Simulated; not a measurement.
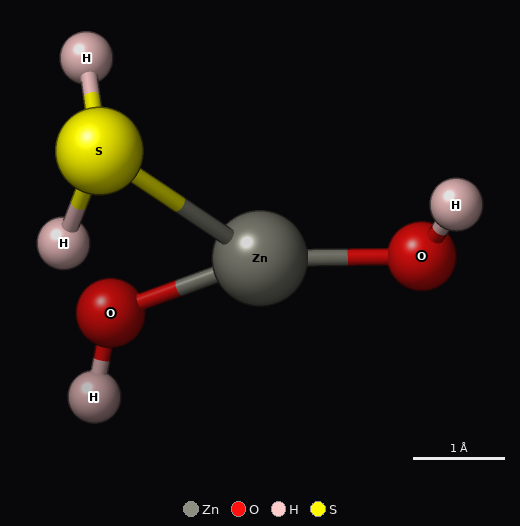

Fig. 1: The input geometry (ball-and-stick view, seen at a tilt). Sticks mark near contacts. Bond lengths as drawn: H–O 0.97 Å, H–S 1.35 to 1.51 Å, O–Zn 1.79 to 1.89 Å and S–Zn 2.59 Å.

Molecular dynamics, with input and output: ZnH4SO2 (part 1 of 3)

System: ZnH4SO2.
Method: RKS B3LYP-D4/def2-SVP.

It belongs to a series of runs on one base structure; here: dynamics from the highest image of the converged band.

### The program's output
```
Engine: dft, aarch64-unknown-linux-gnu
Functional definition: B3LYP
  parameter a0 = 0.2
  parameter ax = 0.72
  parameter ac = 0.81
  exchange = (1 - a0 - ax)*slater_x + ax*b88_x + a0*exact_x
  correlation = (1 - ac)*vwn_rpa_c + ac*lyp_c
999 factors; integrals over basis functions are off by at most 2.9e-4 eV
mean field evaluation 1: about -63391.8404 eV, gradient 8.1e1 eV
mean field evaluation 2: about -63339.9171 eV, gradient 1.8e2 eV
mean field evaluation 4: about -63402.8557 eV, gradient 1.6e1 eV
mean field evaluation 8: about -63403.3489 eV, gradient 3.3e-1 eV
mean field evaluation 16: about -63403.3492 eV, gradient 1.4e-5 eV
mean field -63403.34923307 eV, -2330.0301079815 hartree, gradient 1.3e-5 eV, S^2 0.000000; 0 other end points of the search recorded, 0 dependent functions left out
the calculation of the forces begins
reference -63403.34948142 eV, -2330.0301171083 hartree; 33, 33 occupied and 64, 64 virtual orbitals, 999 factors
md step     0: t =     0.00 fs  T =   300.0 K  F+E_penalty+E_count = -63403.58012581 eV  E_kin = 0.232668 eV  conserved = -63403.34745781 eV  (28 SCF iters)
these checks for a lower state are left out or cut short: starts, cluster_reference, orbital_swaps, neighbouring_geometries, increment
999 factors; integrals over basis functions are off by at most 2.9e-4 eV
mean field -63403.34255944 eV, -2330.0298627301 hartree, gradient 2.0e-5 eV, S^2 0.000000; 0 other end points of the search recorded, 0 dependent functions left out
the calculation of the forces begins
reference -63403.34280731 eV, -2330.0298718393 hartree; 33, 33 occupied and 64, 64 virtual orbitals, 999 factors
md step     1: t =     0.50 fs  T =   291.5 K  F+E_penalty+E_count = -63403.57338880 eV  E_kin = 0.226053 eV  conserved = -63403.34733546 eV  (32 SCF iters, 3 dispersion substeps)
[... from here on the SCF iterations and repeated set-up lines of each step are left out, up to the last step ...]
md step     2: t =     1.00 fs  T =   270.1 K  F+E_penalty+E_count = -63403.55630857 eV  E_kin = 0.209491 eV  conserved = -63403.34681799 eV  (32 SCF iters, 3 dispersion substeps)
md step     3: t =     1.50 fs  T =   246.2 K  F+E_penalty+E_count = -63403.53710788 eV  E_kin = 0.190938 eV  conserved = -63403.34617031 eV  (32 SCF iters, 3 dispersion substeps)
md step     4: t =     2.00 fs  T =   232.0 K  F+E_penalty+E_count = -63403.52573097 eV  E_kin = 0.179902 eV  conserved = -63403.34582944 eV  (25 SCF iters, 3 dispersion substeps)
md step     5: t =     2.50 fs  T =   233.8 K  F+E_penalty+E_count = -63403.52734952 eV  E_kin = 0.181307 eV  conserved = -63403.34604212 eV  (26 SCF iters, 3 dispersion substeps)
md step     6: t =     3.00 fs  T =   247.7 K  F+E_penalty+E_count = -63403.53877028 eV  E_kin = 0.192144 eV  conserved = -63403.34662627 eV  (32 SCF iters, 3 dispersion substeps)
md step     7: t =     3.50 fs  T =   262.9 K  F+E_penalty+E_count = -63403.55106852 eV  E_kin = 0.203909 eV  conserved = -63403.34715909 eV  (32 SCF iters, 3 dispersion substeps)
md step     8: t =     4.00 fs  T =   268.8 K  F+E_penalty+E_count = -63403.55583816 eV  E_kin = 0.208492 eV  conserved = -63403.34734576 eV  (32 SCF iters, 3 dispersion substeps)
md step     9: t =     4.50 fs  T =   261.3 K  F+E_penalty+E_count = -63403.54978658 eV  E_kin = 0.202618 eV  conserved = -63403.34716822 eV  (32 SCF iters, 3 dispersion substeps)
md step    10: t =     5.00 fs  T =   243.0 K  F+E_penalty+E_count = -63403.53527829 eV  E_kin = 0.188493 eV  conserved = -63403.34678526 eV  (32 SCF iters, 3 dispersion substeps)
md step    11: t =     5.50 fs  T =   221.3 K  F+E_penalty+E_count = -63403.51805497 eV  E_kin = 0.171669 eV  conserved = -63403.34638579 eV  (33 SCF iters, 3 dispersion substeps)
md step    12: t =     6.00 fs  T =   204.0 K  F+E_penalty+E_count = -63403.50429525 eV  E_kin = 0.158183 eV  conserved = -63403.34611208 eV  (25 SCF iters, 3 dispersion substeps)
md step    13: t =     6.50 fs  T =   196.3 K  F+E_penalty+E_count = -63403.49829031 eV  E_kin = 0.152245 eV  conserved = -63403.34604495 eV  (24 SCF iters, 3 dispersion substeps)
md step    14: t =     7.00 fs  T =   199.7 K  F+E_penalty+E_count = -63403.50109029 eV  E_kin = 0.154884 eV  conserved = -63403.34620645 eV  (25 SCF iters, 3 dispersion substeps)
md step    15: t =     7.50 fs  T =   210.9 K  F+E_penalty+E_count = -63403.51015001 eV  E_kin = 0.163594 eV  conserved = -63403.34655569 eV  (34 SCF iters, 3 dispersion substeps)
md step    16: t =     8.00 fs  T =   223.2 K  F+E_penalty+E_count = -63403.52004767 eV  E_kin = 0.173071 eV  conserved = -63403.34697671 eV  (33 SCF iters, 3 dispersion substeps)
md step    17: t =     8.50 fs  T =   228.4 K  F+E_penalty+E_count = -63403.52440929 eV  E_kin = 0.177129 eV  conserved = -63403.34728070 eV  (33 SCF iters, 3 dispersion substeps)
md step    18: t =     9.00 fs  T =   221.3 K  F+E_penalty+E_count = -63403.51890192 eV  E_kin = 0.171640 eV  conserved = -63403.34726164 eV  (28 SCF iters, 3 dispersion substeps)
md step    19: t =     9.50 fs  T =   203.0 K  F+E_penalty+E_count = -63403.50430350 eV  E_kin = 0.157465 eV  conserved = -63403.34683846 eV  (34 SCF iters, 3 dispersion substeps)
md step    20: t =    10.00 fs  T =   182.2 K  F+E_penalty+E_count = -63403.48747802 eV  E_kin = 0.141269 eV  conserved = -63403.34620857 eV  (34 SCF iters, 3 dispersion substeps)
md step    21: t =    10.50 fs  T =   170.7 K  F+E_penalty+E_count = -63403.47815563 eV  E_kin = 0.132350 eV  conserved = -63403.34580538 eV  (26 SCF iters, 3 dispersion substeps)
md step    22: t =    11.00 fs  T =   176.0 K  F+E_penalty+E_count = -63403.48244031 eV  E_kin = 0.136485 eV  conserved = -63403.34595523 eV  (26 SCF iters, 3 dispersion substeps)
md step    23: t =    11.50 fs  T =   195.4 K  F+E_penalty+E_count = -63403.49806293 eV  E_kin = 0.151509 eV  conserved = -63403.34655344 eV  (33 SCF iters, 3 dispersion substeps)
md step    24: t =    12.00 fs  T =   217.6 K  F+E_penalty+E_count = -63403.51589573 eV  E_kin = 0.168725 eV  conserved = -63403.34717063 eV  (33 SCF iters, 3 dispersion substeps)
md step    25: t =    12.50 fs  T =   230.6 K  F+E_penalty+E_count = -63403.52627226 eV  E_kin = 0.178828 eV  conserved = -63403.34744467 eV  (32 SCF iters, 3 dispersion substeps)
md step    26: t =    13.00 fs  T =   228.5 K  F+E_penalty+E_count = -63403.52454818 eV  E_kin = 0.177243 eV  conserved = -63403.34730533 eV  (32 SCF iters, 3 dispersion substeps)
md step    27: t =    13.50 fs  T =   213.5 K  F+E_penalty+E_count = -63403.51245934 eV  E_kin = 0.165556 eV  conserved = -63403.34690304 eV  (32 SCF iters, 3 dispersion substeps)
md step    28: t =    14.00 fs  T =   192.9 K  F+E_penalty+E_count = -63403.49601934 eV  E_kin = 0.149573 eV  conserved = -63403.34644607 eV  (32 SCF iters, 3 dispersion substeps)
md step    29: t =    14.50 fs  T =   175.6 K  F+E_penalty+E_count = -63403.48230579 eV  E_kin = 0.136203 eV  conserved = -63403.34610239 eV  (33 SCF iters, 3 dispersion substeps)
md step    30: t =    15.00 fs  T =   168.6 K  F+E_penalty+E_count = -63403.47673746 eV  E_kin = 0.130764 eV  conserved = -63403.34597389 eV  (25 SCF iters, 3 dispersion substeps)
md step    31: t =    15.50 fs  T =   174.4 K  F+E_penalty+E_count = -63403.48137452 eV  E_kin = 0.135277 eV  conserved = -63403.34609709 eV  (25 SCF iters, 3 dispersion substeps)
md step    32: t =    16.00 fs  T =   190.7 K  F+E_penalty+E_count = -63403.49430843 eV  E_kin = 0.147867 eV  conserved = -63403.34644138 eV  (33 SCF iters, 3 dispersion substeps)
md step    33: t =    16.50 fs  T =   210.6 K  F+E_penalty+E_count = -63403.51019695 eV  E_kin = 0.163299 eV  conserved = -63403.34689825 eV  (33 SCF iters, 3 dispersion substeps)
md step    34: t =    17.00 fs  T =   225.4 K  F+E_penalty+E_count = -63403.52206414 eV  E_kin = 0.174782 eV  conserved = -63403.34728164 eV  (32 SCF iters, 3 dispersion substeps)
md step    35: t =    17.50 fs  T =   228.1 K  F+E_penalty+E_count = -63403.52427099 eV  E_kin = 0.176898 eV  conserved = -63403.34737291 eV  (32 SCF iters, 3 dispersion substeps)
md step    36: t =    18.00 fs  T =   217.6 K  F+E_penalty+E_count = -63403.51582997 eV  E_kin = 0.168783 eV  conserved = -63403.34704672 eV  (32 SCF iters, 3 dispersion substeps)
md step    37: t =    18.50 fs  T =   200.7 K  F+E_penalty+E_count = -63403.50210240 eV  E_kin = 0.155671 eV  conserved = -63403.34643111 eV  (30 SCF iters, 3 dispersion substeps)
md step    38: t =    19.00 fs  T =   189.2 K  F+E_penalty+E_count = -63403.49262160 eV  E_kin = 0.146701 eV  conserved = -63403.34592086 eV  (33 SCF iters, 3 dispersion substeps)
md step    39: t =    19.50 fs  T =   192.4 K  F+E_penalty+E_count = -63403.49512253 eV  E_kin = 0.149225 eV  conserved = -63403.34589703 eV  (25 SCF iters, 3 dispersion substeps)
md step    40: t =    20.00 fs  T =   210.9 K  F+E_penalty+E_count = -63403.50996583 eV  E_kin = 0.163595 eV  conserved = -63403.34637046 eV  (26 SCF iters, 3 dispersion substeps)
md step    41: t =    20.50 fs  T =   235.9 K  F+E_penalty+E_count = -63403.52996675 eV  E_kin = 0.182988 eV  conserved = -63403.34697922 eV  (32 SCF iters, 3 dispersion substeps)
md step    42: t =    21.00 fs  T =   255.7 K  F+E_penalty+E_count = -63403.54567468 eV  E_kin = 0.198337 eV  conserved = -63403.34733778 eV  (32 SCF iters, 3 dispersion substeps)
md step    43: t =    21.50 fs  T =   262.9 K  F+E_penalty+E_count = -63403.55120266 eV  E_kin = 0.203890 eV  conserved = -63403.34731235 eV  (32 SCF iters, 3 dispersion substeps)
md step    44: t =    22.00 fs  T =   257.2 K  F+E_penalty+E_count = -63403.54650511 eV  E_kin = 0.199499 eV  conserved = -63403.34700646 eV  (33 SCF iters, 3 dispersion substeps)
md step    45: t =    22.50 fs  T =   244.2 K  F+E_penalty+E_count = -63403.53602265 eV  E_kin = 0.189413 eV  conserved = -63403.34660969 eV  (33 SCF iters, 3 dispersion substeps)
md step    46: t =    23.00 fs  T =   231.5 K  F+E_penalty+E_count = -63403.52581776 eV  E_kin = 0.179533 eV  conserved = -63403.34628485 eV  (34 SCF iters, 3 dispersion substeps)
md step    47: t =    23.50 fs  T =   225.4 K  F+E_penalty+E_count = -63403.52096180 eV  E_kin = 0.174828 eV  conserved = -63403.34613365 eV  (25 SCF iters, 3 dispersion substeps)
md step    48: t =    24.00 fs  T =   229.0 K  F+E_penalty+E_count = -63403.52383902 eV  E_kin = 0.177641 eV  conserved = -63403.34619792 eV  (25 SCF iters, 3 dispersion substeps)
md step    49: t =    24.50 fs  T =   241.1 K  F+E_penalty+E_count = -63403.53343494 eV  E_kin = 0.186972 eV  conserved = -63403.34646308 eV  (34 SCF iters, 3 dispersion substeps)
md step    50: t =    25.00 fs  T =   256.3 K  F+E_penalty+E_count = -63403.54559458 eV  E_kin = 0.198743 eV  conserved = -63403.34685162 eV  (35 SCF iters, 3 dispersion substeps)
md step    51: t =    25.50 fs  T =   267.1 K  F+E_penalty+E_count = -63403.55433125 eV  E_kin = 0.207115 eV  conserved = -63403.34721655 eV  (34 SCF iters, 3 dispersion substeps)
md step    52: t =    26.00 fs  T =   266.7 K  F+E_penalty+E_count = -63403.55421014 eV  E_kin = 0.206846 eV  conserved = -63403.34736395 eV  (32 SCF iters, 3 dispersion substeps)
md step    53: t =    26.50 fs  T =   253.0 K  F+E_penalty+E_count = -63403.54335249 eV  E_kin = 0.196214 eV  conserved = -63403.34713865 eV  (32 SCF iters, 3 dispersion substeps)
md step    54: t =    27.00 fs  T =   230.9 K  F+E_penalty+E_count = -63403.52564675 eV  E_kin = 0.179073 eV  conserved = -63403.34657383 eV  (32 SCF iters, 3 dispersion substeps)
md step    55: t =    27.50 fs  T =   211.5 K  F+E_penalty+E_count = -63403.50999105 eV  E_kin = 0.164015 eV  conserved = -63403.34597572 eV  (33 SCF iters, 3 dispersion substeps)
md step    56: t =    28.00 fs  T =   206.0 K  F+E_penalty+E_count = -63403.50554347 eV  E_kin = 0.159782 eV  conserved = -63403.34576159 eV  (25 SCF iters, 3 dispersion substeps)
md step    57: t =    28.50 fs  T =   218.5 K  F+E_penalty+E_count = -63403.51554601 eV  E_kin = 0.169444 eV  conserved = -63403.34610197 eV  (28 SCF iters, 3 dispersion substeps)
md step    58: t =    29.00 fs  T =   242.5 K  F+E_penalty+E_count = -63403.53483787 eV  E_kin = 0.188083 eV  conserved = -63403.34675491 eV  (32 SCF iters, 3 dispersion substeps)
md step    59: t =    29.50 fs  T =   265.7 K  F+E_penalty+E_count = -63403.55337632 eV  E_kin = 0.206076 eV  conserved = -63403.34730073 eV  (32 SCF iters, 3 dispersion substeps)
md step    60: t =    30.00 fs  T =   277.2 K  F+E_penalty+E_count = -63403.56249064 eV  E_kin = 0.215011 eV  conserved = -63403.34748005 eV  (32 SCF iters, 3 dispersion substeps)
md step    61: t =    30.50 fs  T =   273.0 K  F+E_penalty+E_count = -63403.55898479 eV  E_kin = 0.211689 eV  conserved = -63403.34729559 eV  (32 SCF iters, 3 dispersion substeps)
md step    62: t =    31.00 fs  T =   255.9 K  F+E_penalty+E_count = -63403.54536411 eV  E_kin = 0.198463 eV  conserved = -63403.34690139 eV  (32 SCF iters, 3 dispersion substeps)
md step    63: t =    31.50 fs  T =   233.5 K  F+E_penalty+E_count = -63403.52759731 eV  E_kin = 0.181124 eV  conserved = -63403.34647291 eV  (32 SCF iters, 3 dispersion substeps)
md step    64: t =    32.00 fs  T =   214.3 K  F+E_penalty+E_count = -63403.51235723 eV  E_kin = 0.166210 eV  conserved = -63403.34614720 eV  (34 SCF iters, 3 dispersion substeps)
md step    65: t =    32.50 fs  T =   204.7 K  F+E_penalty+E_count = -63403.50477570 eV  E_kin = 0.158764 eV  conserved = -63403.34601207 eV  (25 SCF iters, 3 dispersion substeps)
md step    66: t =    33.00 fs  T =   207.4 K  F+E_penalty+E_count = -63403.50698274 eV  E_kin = 0.160876 eV  conserved = -63403.34610670 eV  (25 SCF iters, 3 dispersion substeps)
md step    67: t =    33.50 fs  T =   220.6 K  F+E_penalty+E_count = -63403.51748953 eV  E_kin = 0.171079 eV  conserved = -63403.34641074 eV  (25 SCF iters, 3 dispersion substeps)
md step    68: t =    34.00 fs  T =   238.2 K  F+E_penalty+E_count = -63403.53157960 eV  E_kin = 0.184752 eV  conserved = -63403.34682784 eV  (33 SCF iters, 3 dispersion substeps)
md step    69: t =    34.50 fs  T =   252.4 K  F+E_penalty+E_count = -63403.54292250 eV  E_kin = 0.195739 eV  conserved = -63403.34718327 eV  (32 SCF iters, 3 dispersion substeps)
md step    70: t =    35.00 fs  T =   256.7 K  F+E_penalty+E_count = -63403.54634969 eV  E_kin = 0.199077 eV  conserved = -63403.34727226 eV  (32 SCF iters, 3 dispersion substeps)
md step    71: t =    35.50 fs  T =   250.1 K  F+E_penalty+E_count = -63403.54092602 eV  E_kin = 0.193938 eV  conserved = -63403.34698822 eV  (33 SCF iters, 3 dispersion substeps)
md step    72: t =    36.00 fs  T =   238.4 K  F+E_penalty+E_count = -63403.53135080 eV  E_kin = 0.184881 eV  conserved = -63403.34646936 eV  (33 SCF iters, 3 dispersion substeps)
md step    73: t =    36.50 fs  T =   231.5 K  F+E_penalty+E_count = -63403.52565052 eV  E_kin = 0.179565 eV  conserved = -63403.34608578 eV  (34 SCF iters, 3 dispersion substeps)
md step    74: t =    37.00 fs  T =   236.5 K  F+E_penalty+E_count = -63403.52961354 eV  E_kin = 0.183458 eV  conserved = -63403.34615527 eV  (33 SCF iters, 3 dispersion substeps)
md step    75: t =    37.50 fs  T =   252.1 K  F+E_penalty+E_count = -63403.54215876 eV  E_kin = 0.195525 eV  conserved = -63403.34663394 eV  (28 SCF iters, 3 dispersion substeps)
md step    76: t =    38.00 fs  T =   269.2 K  F+E_penalty+E_count = -63403.55597715 eV  E_kin = 0.208817 eV  conserved = -63403.34715970 eV  (32 SCF iters, 3 dispersion substeps)
md step    77: t =    38.50 fs  T =   277.8 K  F+E_penalty+E_count = -63403.56284337 eV  E_kin = 0.215453 eV  conserved = -63403.34739061 eV  (32 SCF iters, 3 dispersion substeps)
md step    78: t =    39.00 fs  T =   272.8 K  F+E_penalty+E_count = -63403.55882268 eV  E_kin = 0.211585 eV  conserved = -63403.34723754 eV  (32 SCF iters, 3 dispersion substeps)
md step    79: t =    39.50 fs  T =   256.6 K  F+E_penalty+E_count = -63403.54585670 eV  E_kin = 0.199026 eV  conserved = -63403.34683102 eV  (32 SCF iters, 3 dispersion substeps)
md step    80: t =    40.00 fs  T =   236.7 K  F+E_penalty+E_count = -63403.52996728 eV  E_kin = 0.183595 eV  conserved = -63403.34637247 eV  (33 SCF iters, 3 dispersion substeps)
md step    81: t =    40.50 fs  T =   222.0 K  F+E_penalty+E_count = -63403.51818141 eV  E_kin = 0.172151 eV  conserved = -63403.34603035 eV  (26 SCF iters, 3 dispersion substeps)
md step    82: t =    41.00 fs  T =   219.1 K  F+E_penalty+E_count = -63403.51582722 eV  E_kin = 0.169920 eV  conserved = -63403.34590683 eV  (25 SCF iters, 3 dispersion substeps)
md step    83: t =    41.50 fs  T =   230.5 K  F+E_penalty+E_count = -63403.52483568 eV  E_kin = 0.178797 eV  conserved = -63403.34603826 eV  (25 SCF iters, 3 dispersion substeps)
md step    84: t =    42.00 fs  T =   253.7 K  F+E_penalty+E_count = -63403.54312386 eV  E_kin = 0.196725 eV  conserved = -63403.34639843 eV  (34 SCF iters, 3 dispersion substeps)
md step    85: t =    42.50 fs  T =   281.3 K  F+E_penalty+E_count = -63403.56504659 eV  E_kin = 0.218154 eV  conserved = -63403.34689284 eV  (33 SCF iters, 3 dispersion substeps)
md step    86: t =    43.00 fs  T =   303.8 K  F+E_penalty+E_count = -63403.58297832 eV  E_kin = 0.235624 eV  conserved = -63403.34735468 eV  (32 SCF iters, 3 dispersion substeps)
md step    87: t =    43.50 fs  T =   312.6 K  F+E_penalty+E_count = -63403.59001573 eV  E_kin = 0.242446 eV  conserved = -63403.34756926 eV  (32 SCF iters, 3 dispersion substeps)
md step    88: t =    44.00 fs  T =   304.2 K  F+E_penalty+E_count = -63403.58329524 eV  E_kin = 0.235927 eV  conserved = -63403.34736814 eV  (32 SCF iters, 3 dispersion substeps)
md step    89: t =    44.50 fs  T =   283.2 K  F+E_penalty+E_count = -63403.56639543 eV  E_kin = 0.219609 eV  conserved = -63403.34678639 eV  (32 SCF iters, 3 dispersion substeps)
md step    90: t =    45.00 fs  T =   261.0 K  F+E_penalty+E_count = -63403.54853067 eV  E_kin = 0.202384 eV  conserved = -63403.34614682 eV  (34 SCF iters, 3 dispersion substeps)
md step    91: t =    45.50 fs  T =   249.7 K  F+E_penalty+E_count = -63403.53955231 eV  E_kin = 0.193674 eV  conserved = -63403.34587805 eV  (34 SCF iters, 3 dispersion substeps)
md step    92: t =    46.00 fs  T =   254.6 K  F+E_penalty+E_count = -63403.54360558 eV  E_kin = 0.197462 eV  conserved = -63403.34614318 eV  (32 SCF iters, 3 dispersion substeps)
md step    93: t =    46.50 fs  T =   270.8 K  F+E_penalty+E_count = -63403.55673613 eV  E_kin = 0.210044 eV  conserved = -63403.34669201 eV  (30 SCF iters, 3 dispersion substeps)
md step    94: t =    47.00 fs  T =   288.0 K  F+E_penalty+E_count = -63403.57050167 eV  E_kin = 0.223376 eV  conserved = -63403.34712520 eV  (32 SCF iters, 3 dispersion substeps)
md step    95: t =    47.50 fs  T =   297.5 K  F+E_penalty+E_count = -63403.57792752 eV  E_kin = 0.230702 eV  conserved = -63403.34722556 eV  (32 SCF iters, 3 dispersion substeps)
md step    96: t =    48.00 fs  T =   296.5 K  F+E_penalty+E_count = -63403.57698571 eV  E_kin = 0.229954 eV  conserved = -63403.34703152 eV  (32 SCF iters, 3 dispersion substeps)
md step    97: t =    48.50 fs  T =   288.3 K  F+E_penalty+E_count = -63403.57027877 eV  E_kin = 0.223572 eV  conserved = -63403.34670691 eV  (32 SCF iters, 3 dispersion substeps)
md step    98: t =    49.00 fs  T =   278.8 K  F+E_penalty+E_count = -63403.56263979 eV  E_kin = 0.216229 eV  conserved = -63403.34641085 eV  (33 SCF iters, 3 dispersion substeps)
md step    99: t =    49.50 fs  T =   273.8 K  F+E_penalty+E_count = -63403.55861223 eV  E_kin = 0.212363 eV  conserved = -63403.34624905 eV  (34 SCF iters, 3 dispersion substeps)
md step   100: t =    50.00 fs  T =   276.5 K  F+E_penalty+E_count = -63403.56070008 eV  E_kin = 0.214428 eV  conserved = -63403.34627161 eV  (33 SCF iters, 3 dispersion substeps)
md step   101: t =    50.50 fs  T =   286.3 K  F+E_penalty+E_count = -63403.56850906 eV  E_kin = 0.222028 eV  conserved = -63403.34648100 eV  (33 SCF iters, 3 dispersion substeps)
md step   102: t =    51.00 fs  T =   299.0 K  F+E_penalty+E_count = -63403.57872367 eV  E_kin = 0.231898 eV  conserved = -63403.34682590 eV  (34 SCF iters, 3 dispersion substeps)
md step   103: t =    51.50 fs  T =   307.9 K  F+E_penalty+E_count = -63403.58600910 eV  E_kin = 0.238823 eV  conserved = -63403.34718617 eV  (32 SCF iters, 3 dispersion substeps)
md step   104: t =    52.00 fs  T =   306.4 K  F+E_penalty+E_count = -63403.58499401 eV  E_kin = 0.237615 eV  conserved = -63403.34737898 eV  (32 SCF iters, 3 dispersion substeps)
md step   105: t =    52.50 fs  T =   291.3 K  F+E_penalty+E_count = -63403.57313965 eV  E_kin = 0.225915 eV  conserved = -63403.34722514 eV  (32 SCF iters, 3 dispersion substeps)
md step   106: t =    53.00 fs  T =   266.5 K  F+E_penalty+E_count = -63403.55334706 eV  E_kin = 0.206648 eV  conserved = -63403.34669902 eV  (32 SCF iters, 3 dispersion substeps)
md step   107: t =    53.50 fs  T =   242.4 K  F+E_penalty+E_count = -63403.53405724 eV  E_kin = 0.187997 eV  conserved = -63403.34605978 eV  (32 SCF iters, 3 dispersion substeps)
```

Run time: the B3LYP-D4/def2-SVP dynamics run behind this (8 atoms in its input) needed 8.4 min on 2 threads of Arm Neoverse V1, with a peak memory of 0.21 GiB. Launch command: `dft run input.yaml --threads 2 --pin off --max-ram 3072MiB --backend cpu --events-out ev --progress --plain --runs-dir out`. The host was shared, and the program was a development build.
